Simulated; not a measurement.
# Mo4S8 sheet: levels of theory

Aim: for Mo4S8 sheet, compare levels of theory; the runs are relaxing the atoms and single point.

Method: DFT PBE+D3(BJ), scalar-relativistic, plane waves, PAW, and further levels as typed in the inputs.

### 1 The system as given

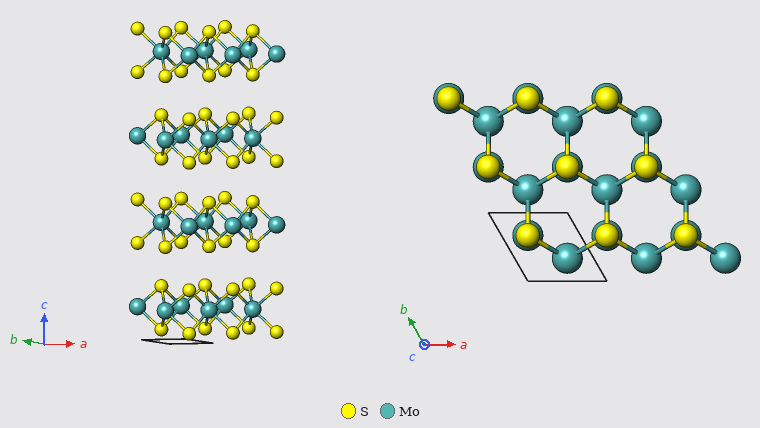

The starting structure, seen from the side (left, normal up) and from above (right) (sulfur yellow, molybdenum teal). 3×3×1 cells are drawn.

Structure file:

```xyz
12
Lattice="3.1600 0.0000 0.0000 -1.5800 2.7366 0.0000 0.0000 0.0000 39.5710" Properties=species:S:1:pos:R:3 pbc="T T T"
S     1.5800    0.9122    9.0000
Mo    0.0000    1.8244   10.5650
S     1.5800    0.9122   12.1300
S     0.0000    1.8244   15.1470
Mo    1.5800    0.9122   16.7120
S     0.0000    1.8244   18.2770
S     1.5800    0.9122   21.2940
Mo    0.0000    1.8244   22.8590
S     1.5800    0.9122   24.4240
S     0.0000    1.8244   27.4410
Mo    1.5800    0.9122   29.0060
S     0.0000    1.8244   30.5710
```

### 2 Relaxing the atoms: Mo4S8 sheet, no spin

input.yaml

```yaml
crystal:
  lattice:
    - [3.16, 0.0, 0.0]
    - [-1.58, 2.736640276, 0.0]
    - [0.0, 0.0, 39.571]
  atoms:
    - { symbol: S, position: [0.6666666667, 0.3333333333, 0.2274392863] }
    - { symbol: Mo, position: [0.3333333333, 0.6666666667, 0.2669884511] }
    - { symbol: S, position: [0.6666666667, 0.3333333333, 0.3065376159] }
    - { symbol: S, position: [0.3333333333, 0.6666666667, 0.3827803189] }
    - { symbol: Mo, position: [0.6666666667, 0.3333333333, 0.4223294837] }
    - { symbol: S, position: [0.3333333333, 0.6666666667, 0.4618786485] }
    - { symbol: S, position: [0.6666666667, 0.3333333333, 0.5381213515] }
    - { symbol: Mo, position: [0.3333333333, 0.6666666667, 0.5776705163] }
    - { symbol: S, position: [0.6666666667, 0.3333333333, 0.6172196811] }
    - { symbol: S, position: [0.3333333333, 0.6666666667, 0.6934623841] }
    - { symbol: Mo, position: [0.6666666667, 0.3333333333, 0.7330115489] }
    - { symbol: S, position: [0.3333333333, 0.6666666667, 0.7725607137] }
  periodic: [true, true, false]
scf:
  occupations: { method: gaussian, width: 0.02 }
  n_extra_bands: 6
output:
  forces: true
  stress: false
  write_density: true
  write_potential: true
  elf: true
  volumetric_format: npy
kpoints:
  mp_grid: { grid: [10, 10, 1] }
hamiltonian:
  xc: pbe
  dispersion: d3bj
relax:
  f_tol: 0.01
  max_steps: 100
```

Launch:

```sh
$ dft run input.yaml --threads 8 --pin off --max-ram 32768MiB --backend cpu --events-out ev --progress --plain --runs-dir out
```

Log (excerpt; [...] marks lines left out):

```text
Warning: crystal.periodic: the lattice vector that does not repeat stood 0.000° off the slab's normal, 39.571 Å along it as the deck builds it. The run solves the slab on a vector along the normal, 66.942 Å long, with every atom where it was (on the deck's vector they left 18.00 Å outside [...]
Warning: RAYON_NUM_THREADS=8 ignored (pool sized by the plan → 8); use --threads N
[...]
scf.n_extra_bands = 6 over 52 filled bands (N_el = 104.0): the run solves 58 bands
[...]
Pseudopotentials: kind: paw
Pseudopotential: S, paw, valence charge 6, recommended cutoff 420 eV (normal), S.paw
Pseudopotential: Mo, paw, valence charge 14, recommended cutoff 420 eV (normal), Mo.paw
Functional definition: PBE
[...]
Crystal: 12 atoms, lattice volume = 578.900 Å³
Basis set: ecut = 420 eV, 11179 PW (Γ), exchange–correlation on 48×48×900 points (8 copies of the dense FFT grid, shifted against one another)
Bands: 58, of which v1, the nominal top of the filled ones, is band 52 counted from 1 (51 counted from 0)
Symmetry: 12 space group operations
Space group: P-3m1 (ITA 164), of the structure as read, at distance tolerance 8.3e-5 Å
k-points: 14 of 100
[...]
SCF iter   1: F=—  HF=-27055.858910 eV  |F-HF|=—  |Δ(HF+E_count)|=         —  Δρ=3.45e-3  dr2=1.04e-1  ethr=1.77e-3  ⟨swp⟩=11.1  Hψ=5202  notcnv=0
[...]
relax step   1: F+E_penalty+E_count = -27055.88263979 eV  Δ(F+E_penalty+E_count) = +0.000e0 eV  max|allowed force component| = 3.324e-2 eV/Å  Δτ_max = 0.0000 Å  (7 SCF iters, dr2 threshold 2.50e-6 eV, accepted)
[...]
WARN: The output density's exchange-correlation potential varies sharply where the density is thin. Do not read a vacuum level from v_tot or v_xc, or from such a field of the output density. On a cell that repeats whose density bears no net charge and no dipole along the vacuum's axis use [...]
Fermi energy:    -4.767991 eV
[...]
--- Forces (eV/Å), atoms counted from 1 ---
  atom   1  S      0.00000000    -0.00000000    -0.00101498
  atom   2  Mo    -0.00000000    -0.00000000     0.00021162
  atom   3  S      0.00000000    -0.00000000     0.00090072
  atom   4  S      0.00000000     0.00000000     0.00103091
  atom   5  Mo     0.00000000     0.00000000     0.00167016
  atom   6  S     -0.00000000     0.00000000    -0.00179234
  atom   7  S     -0.00000000    -0.00000000     0.00179234
  atom   8  Mo     0.00000000    -0.00000000    -0.00167016
[...]
--- Band table (eV; the first three rows and the last of 14) ---
[...]
--- Relaxed structure (6 steps of the walk, 5 accepted, 0 SCFs on fresh bases) ---
  F+E_penalty+E_count = -27055.89034417 eV   max|allowed force component| = 1.792e-3 eV/Å
  cell:  # Å, volume = 578.8999 Å³
    - [3.160000000023772, 0.0, 0.0]
    - [-1.580000000011886, 2.736640275979413, 0.0]
    - [0.0, 0.0, 66.9420000072908]
  atoms:
    - { symbol: S, position: [0.6666666666666666, 0.33333333333333326, 0.13672714876644806] }
    - { symbol: Mo, position: [0.33333333333333326, 0.6666666666666666, 0.16010125799920974] }
    - { symbol: S, position: [0.6666666666666666, 0.33333333333333326, 0.18345123481568545] }
    - { symbol: S, position: [0.33333333333333326, 0.6666666666666666, 0.22708906315177782] }
    - { symbol: Mo, position: [0.6666666666666666, 0.33333333333333326, 0.2504284916285245] }
    - { symbol: S, position: [0.33333333333333326, 0.6666666666666666, 0.2737687238907996] }
    - { symbol: S, position: [0.6666666666666666, 0.33333333333333326, 0.31735493533196396] }
    - { symbol: Mo, position: [0.33333333333333326, 0.6666666666666666, 0.340695167594239] }
    - { symbol: S, position: [0.6666666666666666, 0.33333333333333326, 0.3640345960709857] }
    - { symbol: S, position: [0.33333333333333326, 0.6666666666666666, 0.40767242440707807] }
    - { symbol: Mo, position: [0.6666666666666666, 0.33333333333333326, 0.4310224012235538] }
    - { symbol: S, position: [0.33333333333333326, 0.6666666666666666, 0.45439651045631546] }
```

Run time: 24 s. Hardware: 8 threads of Intel Xeon Platinum 8375C at 2.90GHz (Ice Lake), shared host; peak memory 2 GiB.

The steps of the relaxation:

| step | energy from step 1 (eV/cell) | largest force component (eV/Å) |
| --- | --- | --- |
| 1 | 0.0000 | 0.0332 |
| 2 | -0.0045 | 0.0599 |
| 3 | 0.0111 | 0.1486 |
| 4 | -0.0067 | 0.0880 |
| 5 | -0.0077 | 0.0020 |
| 6 | -0.0077 | 0.0018 |

Step 1 is the start. Step 3 was tried and not accepted.

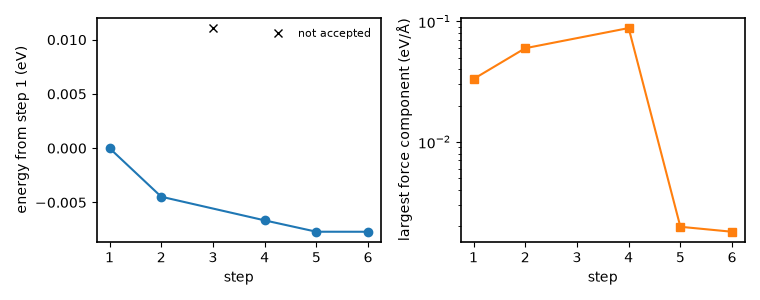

Energy and largest force along the relaxation.

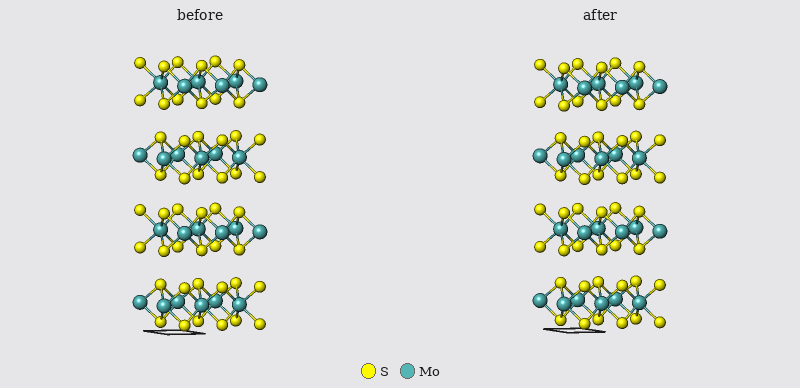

The structure before (left) and after (right) the relaxation, drawn at the same scale.

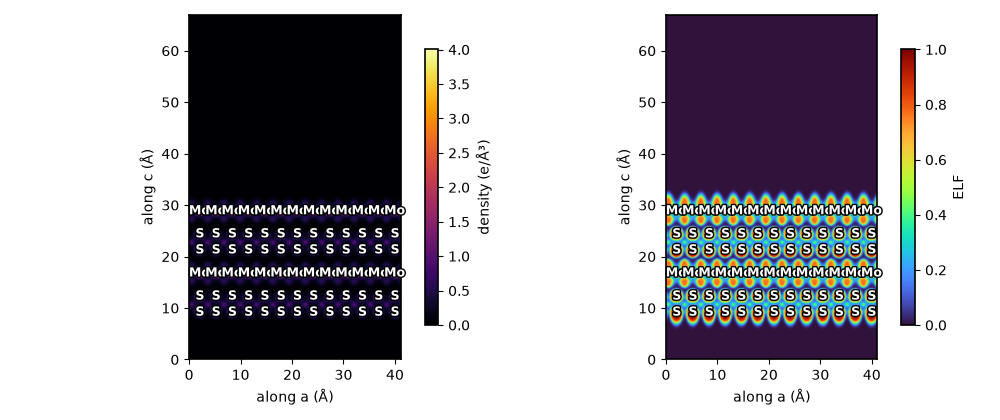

Density (left) and ELF (right) in a lattice plane of the grid's cell (edges 3.16 and 66.94 Å, at 0.333 of the third edge), which holds S and Mo. Only atoms in the plane are labelled; the density scale stops at 4.00 e/Å³. Both are smooth fields of the valence electrons: close to the nuclei they are not physical.

Outside the cores ELF peaks at 0.95 beside S, off the lines to its neighbours, 1.0 Å from S; 0.86 on the S–Mo line, 0.8 Å from S; 0.46 between the atoms, 1.8 Å from Mo.

### 3 Single point: LDA

It takes the final geometry of step 2.

input.yaml

```yaml
crystal:
  lattice:
    - [3.16, 0.0, 0.0]
    - [-1.58, 2.736640276, 0.0]
    - [0.0, 0.0, 66.9420000073]
  atoms:
    - { symbol: S, position: [0.6666666667, 0.3333333333, 0.1367271488] }
    - { symbol: Mo, position: [0.3333333333, 0.6666666667, 0.160101258] }
    - { symbol: S, position: [0.6666666667, 0.3333333333, 0.1834512348] }
    - { symbol: S, position: [0.3333333333, 0.6666666667, 0.2270890632] }
    - { symbol: Mo, position: [0.6666666667, 0.3333333333, 0.2504284916] }
    - { symbol: S, position: [0.3333333333, 0.6666666667, 0.2737687239] }
    - { symbol: S, position: [0.6666666667, 0.3333333333, 0.3173549353] }
    - { symbol: Mo, position: [0.3333333333, 0.6666666667, 0.3406951676] }
    - { symbol: S, position: [0.6666666667, 0.3333333333, 0.3640345961] }
    - { symbol: S, position: [0.3333333333, 0.6666666667, 0.4076724244] }
    - { symbol: Mo, position: [0.6666666667, 0.3333333333, 0.4310224012] }
    - { symbol: S, position: [0.3333333333, 0.6666666667, 0.4543965105] }
  periodic: [true, true, false]
scf:
  occupations: { method: gaussian, width: 0.01 }
  n_extra_bands: 8
output:
  eigenvalues: true
  eigenstates:
    kpoints:
      - [0.0, 0.0, 0.0]
      - [0.016667, 0.016667, 0.0]
      - [0.033333, 0.033333, 0.0]
      - [0.05, 0.05, 0.0]
      - [0.066667, 0.066667, 0.0]
      - [0.1, 0.1, 0.0]
      - [0.133333, 0.133333, 0.0]
      - [0.166667, 0.166667, 0.0]
      - [0.2, 0.2, 0.0]
      - [0.233333, 0.233333, 0.0]
      - [0.25, 0.25, 0.0]
      - [0.266667, 0.266667, 0.0]
      - [0.283333, 0.283333, 0.0]
      - [0.3, 0.3, 0.0]
      - [0.316667, 0.316667, 0.0]
      - [0.333333, 0.333333, 0.0]
      - [0.35, 0.35, 0.0]
      - [0.366667, 0.366667, 0.0]
      - [0.383333, 0.383333, 0.0]
      - [0.4, 0.4, 0.0]
      - [0.025, 0.0, 0.0]
      - [0.05, 0.0, 0.0]
      - [0.075, 0.0, 0.0]
      - [0.1, 0.0, 0.0]
      - [0.5, 0.0, 0.0]
      - [0.5, 0.0, 0.0]
    top_band: c6
    e_range: [-2, 3]
kpoints:
  mp_grid: { grid: [10, 10, 1] }
hamiltonian:
  xc: lda
```

Launch:

```sh
$ dft run input.yaml --threads 8 --pin off --max-ram 32768MiB --backend cpu --events-out ev --progress --plain --runs-dir out
```

Log (excerpt; [...] marks lines left out):

```text
Warning: RAYON_NUM_THREADS=8 ignored (pool sized by the plan → 8); use --threads N
scf.n_extra_bands = 8 over 52 filled bands (N_el = 104.0): the run solves 60 bands
[...]
[... 3 set-up lines as earlier in the session ...]
Functional definition: SPW92
[...]
Crystal: 12 atoms, lattice volume = 578.900 Å³
Basis set: ecut = 420 eV, 11179 PW (Γ)
Bands: 60, of which v1, the nominal top of the filled ones, is band 52 counted from 1 (51 counted from 0)
[... 2 set-up lines as earlier in the session ...]
k-points: 14 of 100
[...]
SCF iter   1: F=—  HF=-26339.351274 eV  |F-HF|=—  |Δ(HF+E_count)|=         —  Δρ=4.68e-3  dr2=1.56e-1  ethr=1.77e-3  ⟨swp⟩=11.6  Hψ=5231  notcnv=0
[...]
SCF iter  10: F=-26339.351341 eV  HF=-26339.351341 eV  |F-HF|=3.39e-8  |Δ(HF+E_count)|=   6.08e-8  Δρ=1.48e-6  dr2=3.94e-8  ethr=9.62e-11  ⟨swp⟩=12.4  Hψ=3189  notcnv=0
[...]
NSCF: frozen V_eff on 26 k-points
SCF converged after 10 iterations
Free energy (F): -26339.351341 eV
[...]
E sigma→0 (E₀):  -26339.351341 eV
Fermi energy:    -5.017116 eV
[...]
--- Band table (eV; the first three rows and the last of 14) ---
[...]
```

Run time: 10 s. Hardware: 8 threads of Intel Xeon Platinum 8375C at 2.90GHz (Ice Lake), shared host; peak memory 2 GiB.

### 4 Single point: PBE

It takes the final geometry of step 2.

Edit input.yaml of step 3 so:

```diff
@@ -57,2 +57,2 @@
 hamiltonian:
-  xc: lda
+  xc: pbe
```

Launch:

```sh
$ dft run input.yaml --threads 8 --pin off --max-ram 32768MiB --backend cpu --events-out ev --progress --plain --runs-dir out
```

Log (excerpt; [...] marks lines left out):

```text
[...]
NSCF: frozen V_eff on 26 k-points
SCF converged after 10 iterations
an eigenvalue changed by more than its tolerance at an iteration that met the thresholds in force, so the SCF went on 1 time: the last check found none over its tolerance
Free energy (F): -27051.043572 eV
[...]
E sigma→0 (E₀):  -27051.043572 eV
Fermi energy:    -4.767715 eV
[...]
--- Band table (eV; the first three rows and the last of 14) ---
[...]
```

It took 11 s on 8 threads of Intel Xeon Platinum 8375C at 2.90GHz (Ice Lake), shared host; peak memory 2 GiB.

[end of part 1 of 2]
